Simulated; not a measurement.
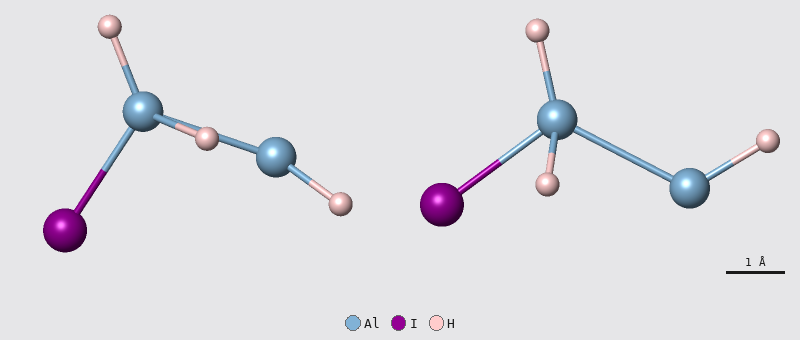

Two geometries of Al$_{2}$H$_{3}$I, drawn at one scale. One is the start of a relaxation, the other its converged end. A ball-and-stick model, seen at a tilt.

Method: RKS PBE-D4/def2-SVP. (force threshold 0.03 eV/Å; at most 250 steps)

Q: Which one is relaxed?

A: The left one is the relaxed one. The energy falls by 58.6 kcal/mol in 15 geometry steps. The largest force component goes from 2.4 to 0.018 eV/Å. The atom that moves furthest after the best rigid fit is an H atom (1.33 Å). Largest moves by element: H 1.33 Å, Al 0.72 Å, I 0.69 Å. Some distances before and after: H–I 2.180 → 3.403 Å, Al–H 1.520 → 1.722 Å, Al–Al 2.599 → 2.474 Å, Al–I 2.494 → 2.521 Å. Bond angles that change, for instance: I–Al–H 60.1° → 105.1°, Al–Al–H 74.7° → 53.7°, H–Al–H 134.2° → 117.5°. The run took 8 s on 2 threads of AMD EPYC 9B45, on a shared host.
